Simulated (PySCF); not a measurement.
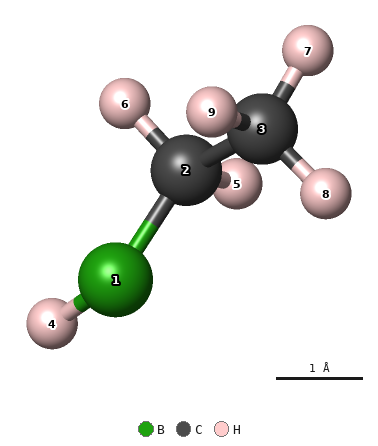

**Figure 1.** The structure as given in the input (ball-and-stick view, seen at a tilt; atoms are numbered from 1 in the order of the input). Bond lengths as drawn: B–C 1.54 Å, B–H 1.20 Å, C–C 1.52 Å and C–H 1.09 to 1.10 Å.

**Geometry relaxation of C$_{2}$H$_{6}$B (part 1 of 2)**

System: C$_{2}$H$_{6}$B, multiplicity 2.
Method: BP86/6-31G*, UKS (PySCF 2.14.0).

The geometry comes from this level: PBE0-D4/def2-TZVP. Figures and captions count atoms from 1; the log counts them from 0 in places.

## Input (run.py)
```python
from pyscf import gto, dft
from pyscf.geomopt.geometric_solver import kernel as optimise

mol = gto.M(
    atom='''
B     -1.415300     0.517300    -0.623600
C      0.077500     0.346900    -0.300600
C      0.504700    -0.731500     0.688600
H     -1.915600     1.307200    -1.370300
H      0.580700     0.211000    -1.273200
H      0.428600     1.341200     0.024500
H      1.588300    -0.746200     0.828800
H      0.197300    -1.721000     0.344100
H      0.042200    -0.571000     1.664600
''',
    verbose=3,
    spin=1,
    basis='6-31g*',
    charge=0,
    max_memory=1860,
)

ks = dft.UKS(mol)
ks.xc = 'bp86'
ks.conv_tol = 1e-10
ks.grids.level = 2
converged, mol_eq = optimise(ks, maxsteps=60, convergence_set='GAU_TIGHT')
print('converged:', converged)
print(mol_eq.tostring())

ks.reset(mol_eq)
mol = mol_eq
ks.kernel()
if not ks.converged:
    ks = ks.newton().run(ks.mo_coeff, ks.mo_occ)
e_final = ks.e_tot
print(f'total energy: {e_final:.8f} hartree')
```

Run as:
```bash
OMP_NUM_THREADS=1 python run.py
```

## The program's output
```
#|     Arguments passed to driver run_optimizer():      |#
convergence_set           GAU_TIGHT
customengine              <pyscf.geomopt.geometric_solver.PySCFEngine object>
maxiter                   60
----------------------------------------------------------
Custom engine selected.
Bonds will be generated from interatomic distances less than 1.20 times sum of covalent radii
27 internal coordinates being used (instead of 27 Cartesians)
Internal coordinate system (atoms numbered from 1):
Distance 1-2
Distance 1-4
Distance 2-3
Distance 2-5
Distance 2-6
Distance 3-7
Distance 3-8
Distance 3-9
Angle 2-1-4
Angle 1-2-3
Angle 1-2-5
Angle 1-2-6
Angle 3-2-5
Angle 3-2-6
Angle 5-2-6
Angle 2-3-7
Angle 2-3-8
Angle 2-3-9
Angle 7-3-8
Angle 7-3-9
Angle 8-3-9
Dihedral 4-1-2-3
Dihedral 4-1-2-5
Dihedral 4-1-2-6
Dihedral 1-2-3-7
Dihedral 1-2-3-8
Dihedral 1-2-3-9
Dihedral 5-2-3-7
Dihedral 5-2-3-8
Dihedral 5-2-3-9
Dihedral 6-2-3-7
Dihedral 6-2-3-8
Dihedral 6-2-3-9
Translation-X 1-9
Translation-Y 1-9
Translation-Z 1-9
Rotation-A 1-9
Rotation-B 1-9
Rotation-C 1-9
<class 'geometric.internal.Distance'> : 8
<class 'geometric.internal.Angle'> : 13
<class 'geometric.internal.Dihedral'> : 12
<class 'geometric.internal.TranslationX'> : 1
<class 'geometric.internal.TranslationY'> : 1
<class 'geometric.internal.TranslationZ'> : 1
<class 'geometric.internal.RotationA'> : 1
<class 'geometric.internal.RotationB'> : 1
<class 'geometric.internal.RotationC'> : 1
> ===== Optimization Info: ====
> Job type: Energy minimization
> Maximum number of optimization cycles: 60
> Initial / maximum trust radius (Angstrom): 0.100 / 0.300
> Convergence Criteria:
> Will converge when all 5 criteria are reached:
>  |Delta-E| < 1.00e-06
>  RMS-Grad  < 1.00e-05
>  Max-Grad  < 1.50e-05
>  RMS-Disp  < 4.00e-05
>  Max-Disp  < 6.00e-05
> === End Optimization Info ===

Geometry optimization cycle 1
Cartesian coordinates (Angstrom)
 Atom        New coordinates             dX        dY        dZ
   B  -1.415300   0.517300  -0.623600    0.000000  0.000000  0.000000
   C   0.077500   0.346900  -0.300600   -0.000000  0.000000  0.000000
   C   0.504700  -0.731500   0.688600    0.000000  0.000000  0.000000
   H  -1.915600   1.307200  -1.370300    0.000000  0.000000  0.000000
   H   0.580700   0.211000  -1.273200    0.000000  0.000000  0.000000
   H   0.428600   1.341200   0.024500    0.000000  0.000000 -0.000000
   H   1.588300  -0.746200   0.828800    0.000000  0.000000  0.000000
   H   0.197300  -1.721000   0.344100    0.000000  0.000000  0.000000
   H   0.042200  -0.571000   1.664600    0.000000  0.000000  0.000000

WARN: Mole.unit (angstrom) is changed to Bohr

WARN: HOMO -0.164881665225376 >= LUMO -0.164881665225376

converged SCF energy = -104.561066155211  <S^2> = 0.75139476  2S+1 = 2.0013943
--------------- UKS_Scanner gradients ---------------
         x                y                z
0 B     0.0063681682     0.0032880867    -0.0021202753
1 C     0.0019448039    -0.0006418630     0.0008264266
2 C    -0.0006135608     0.0004530845    -0.0004755713
3 H     0.0019416667    -0.0039073387     0.0036315036
4 H    -0.0039583372     0.0007674749     0.0066408500
5 H    -0.0029387207    -0.0068821008    -0.0021419095
6 H    -0.0081422112     0.0005067975    -0.0013855700
7 H     0.0021321564     0.0073321287     0.0022589019
8 H     0.0032562396    -0.0009121277    -0.0072295537
----------------------------------------------
cycle 1: E = -104.561066155  dE = -104.561  norm(grad) = 0.0202558
Step    0 : Gradient = 6.752e-03/8.275e-03 (rms/max) Energy = -104.5610661552
Hessian Eigenvalues: 2.30000e-02 2.30000e-02 5.00000e-02 ... 3.44989e-01 3.45919e-01 3.45942e-01

Geometry optimization cycle 2
Cartesian coordinates (Angstrom)
 Atom        New coordinates             dX        dY        dZ
   B  -1.433350   0.522474  -0.630300   -0.018050  0.005174 -0.006700
   C   0.074900   0.351516  -0.305056   -0.002600  0.004616 -0.004456
   C   0.510583  -0.739199   0.695911    0.005883 -0.007699  0.007311
   H  -1.932541   1.322808  -1.385932   -0.016941  0.015608 -0.015632
   H   0.585756   0.215115  -1.287597    0.005056  0.004115 -0.014397
   H   0.432210   1.356388   0.022887    0.003610  0.015188 -0.001613
   H   1.606553  -0.755689   0.839024    0.018253 -0.009489  0.010224
   H   0.200953  -1.740837   0.349693    0.003653 -0.019837  0.005593
   H   0.044270  -0.579071   1.683813    0.002070 -0.008071  0.019213
converged SCF energy = -104.561908400151  <S^2> = 0.75139788  2S+1 = 2.0013974
--------------- UKS_Scanner gradients ---------------
         x                y                z
0 B     0.0007316633     0.0009969763    -0.0007845379
1 C     0.0001155754    -0.0006177382     0.0005593607
2 C     0.0000076654     0.0001321515    -0.0001199144
3 H    -0.0003738913    -0.0003482389     0.0002603595
4 H    -0.0003882966     0.0003000180    -0.0000950067
5 H    -0.0003606089     0.0000896003    -0.0003338606
6 H     0.0000263723    -0.0002409141     0.0002182270
7 H     0.0001049672    -0.0000761121     0.0002376937
8 H     0.0001266834    -0.0002318998     0.0000626096
----------------------------------------------
cycle 2: E = -104.5619084  dE = -0.000842245  norm(grad) = 0.00199152
Step    1 : Displace = 1.906e-02/2.792e-02 (rms/max) Trust = 1.000e-01 (=) Grad = 6.638e-04/1.465e-03 (rms/max) E (change) = -104.5619084002 (-8.422e-04) Quality = 0.992
Hessian Eigenvalues: 2.30000e-02 2.30000e-02 4.99997e-02 ... 3.45325e-01 3.45930e-01 3.47916e-01

Geometry optimization cycle 3
Cartesian coordinates (Angstrom)
 Atom        New coordinates             dX        dY        dZ
   B  -1.435283   0.519285  -0.627807   -0.001933 -0.003189  0.002493
   C   0.074431   0.351517  -0.305217   -0.000469  0.000001 -0.000161
   C   0.510060  -0.738546   0.695167   -0.000523  0.000653 -0.000744
   H  -1.929562   1.322151  -1.385060    0.002980 -0.000658  0.000872
   H   0.587448   0.213187  -1.286788    0.001692 -0.001929  0.000808
   H   0.433796   1.355404   0.024788    0.001586 -0.000984  0.001902
   H   1.606353  -0.753157   0.836636   -0.000200  0.002533 -0.002388
   H   0.199923  -1.739758   0.347470   -0.001030  0.001079 -0.002223
   H   0.043121  -0.576949   1.682777   -0.001148  0.002122 -0.001036
converged SCF energy = -104.561921952499  <S^2> = 0.75139015  2S+1 = 2.0013897
--------------- UKS_Scanner gradients ---------------
         x                y                z
0 B     0.0002171265     0.0002514499    -0.0001951868
1 C    -0.0000612755    -0.0005635429     0.0004879674
2 C    -0.0000487056     0.0002814771    -0.0002524101
3 H    -0.0000992530    -0.0000884875     0.0000662098
4 H    -0.0000054262     0.0000481613    -0.0001631412
5 H    -0.0000209988     0.0001668935    -0.0000261071
6 H     0.0001198835    -0.0000021308     0.0000189020
7 H    -0.0000468262    -0.0001083112    -0.0000386214
8 H    -0.0000645233     0.0000176384     0.0001073846
----------------------------------------------
cycle 3: E = -104.561921952  dE = -1.35523e-05  norm(grad) = 0.000989641
Step    2 : Displace = 2.829e-03/4.449e-03 (rms/max) Trust = 1.414e-01 (+) Grad = 3.299e-04/7.480e-04 (rms/max) E (change) = -104.5619219525 (-1.355e-05) Quality = 1.162
Hessian Eigenvalues: 2.30000e-02 2.30000e-02 4.99702e-02 ... 3.45281e-01 3.45930e-01 3.52755e-01

Geometry optimization cycle 4
Cartesian coordinates (Angstrom)
 Atom        New coordinates             dX        dY        dZ
   B  -1.436052   0.518407  -0.627197   -0.000769 -0.000878  0.000610
   C   0.074269   0.351898  -0.305690   -0.000162  0.000382 -0.000473
   C   0.510158  -0.738521   0.695018    0.000098  0.000024 -0.000149
   H  -1.928583   1.322160  -1.385010    0.000978  0.000010  0.000050
   H   0.587708   0.213004  -1.286729    0.000260 -0.000182  0.000059
   H   0.434083   1.355221   0.024861    0.000287 -0.000183  0.000073
   H   1.606298  -0.752918   0.836239   -0.000055  0.000239 -0.000398
   H   0.200178  -1.739594   0.347351    0.000255  0.000164 -0.000119
   H   0.043432  -0.576907   1.682522    0.000311  0.000042 -0.000255
converged SCF energy = -104.561923200135  <S^2> = 0.75138722  2S+1 = 2.0013867
--------------- UKS_Scanner gradients ---------------
         x                y                z
0 B     0.0000085783     0.0000122792    -0.0000111396
1 C    -0.0000457090    -0.0001395106     0.0001195036
2 C    -0.0000050423     0.0000703810    -0.0000612300
3 H     0.0000028429    -0.0000013565     0.0000022771
4 H     0.0000271114     0.0000152684    -0.0000467434
5 H     0.0000225739     0.0000520181    -0.0000043107
6 H     0.0000039967     0.0000057166    -0.0000024955
7 H    -0.0000107027    -0.0000132804    -0.0000039859
8 H    -0.0000137061     0.0000013423     0.0000131496
----------------------------------------------
cycle 4: E = -104.5619232  dE = -1.24764e-06  norm(grad) = 0.000228115
Step    3 : Displace = 6.256e-04/1.302e-03 (rms/max) Trust = 2.000e-01 (+) Grad = 7.604e-05/1.893e-04 (rms/max) E (change) = -104.5619232001 (-1.248e-06) Quality = 1.156
Hessian Eigenvalues: 2.29995e-02 2.30000e-02 4.95653e-02 ... 3.45464e-01 3.45930e-01 3.47709e-01

Geometry optimization cycle 5
Cartesian coordinates (Angstrom)
 Atom        New coordinates             dX        dY        dZ
   B  -1.436012   0.518297  -0.627153    0.000040 -0.000109  0.000043
   C   0.074411   0.352001  -0.305870    0.000142  0.000102 -0.000180
   C   0.510350  -0.738553   0.694941    0.000192 -0.000031 -0.000077
   H  -1.928636   1.322037  -1.384959   -0.000052 -0.000124  0.000052
   H   0.587786   0.212959  -1.286815    0.000078 -0.000045 -0.000086
   H   0.434185   1.355191   0.024808    0.000102 -0.000030 -0.000053
   H   1.606477  -0.752990   0.836160    0.000179 -0.000072 -0.000078
   H   0.200373  -1.739591   0.347265    0.000195  0.000003 -0.000085
   H   0.043669  -0.576919   1.682430    0.000237 -0.000012 -0.000092
converged SCF energy = -104.561923255054  <S^2> = 0.75138693  2S+1 = 2.0013864
--------------- UKS_Scanner gradients ---------------
         x                y                z
0 B    -0.0000060111    -0.0000054565     0.0000026246
1 C    -0.0000192271    -0.0000258652     0.0000235888
2 C     0.0000031810     0.0000154065    -0.0000120552
3 H     0.0000067341     0.0000061579    -0.0000037899
4 H     0.0000067135     0.0000076600    -0.0000047966
5 H     0.0000070020     0.0000072719    -0.0000049748
6 H    -0.0000042210    -0.0000007579     0.0000020689
7 H    -0.0000017638     0.0000002583     0.0000022223
8 H    -0.0000024620    -0.0000018488     0.0000001404
----------------------------------------------
cycle 5: E = -104.561923255  dE = -5.49192e-08  norm(grad) = 4.95182e-05
Step    4 : Displace = 8.133e-05/1.838e-04 (rms/max) Trust = 2.828e-01 (+) Grad = 1.651e-05/3.994e-05 (rms/max) E (change) = -104.5619232551 (-5.492e-08) Quality = 1.401
Hessian Eigenvalues: 2.29815e-02 2.30000e-02 3.98886e-02 ... 3.45404e-01 3.45930e-01 3.50779e-01

Geometry optimization cycle 6
Cartesian coordinates (Angstrom)
 Atom        New coordinates             dX        dY        dZ
   B  -1.435863   0.518203  -0.627126    0.000149 -0.000094  0.000028
   C   0.074617   0.352029  -0.306008    0.000206  0.000029 -0.000138
   C   0.510576  -0.738580   0.694828    0.000226 -0.000027 -0.000113
   H  -1.928763   1.321834  -1.384862   -0.000127 -0.000202  0.000097
   H   0.587913   0.212914  -1.286950    0.000126 -0.000045 -0.000135
   H   0.434341   1.355183   0.024735    0.000156 -0.000008 -0.000073
   H   1.606708  -0.753027   0.836013    0.000231 -0.000037 -0.000148
   H   0.200579  -1.739602   0.347139    0.000206 -0.000011 -0.000126
   H   0.043926  -0.576925   1.682323    0.000257 -0.000006 -0.000107
converged SCF energy = -104.561923225524  <S^2> = 0.75138692  2S+1 = 2.0013864
```

The PySCF run behind this (9 atoms in its input) took 41 s of wall time on one thread of Arm Neoverse V1. The host was shared with other jobs.
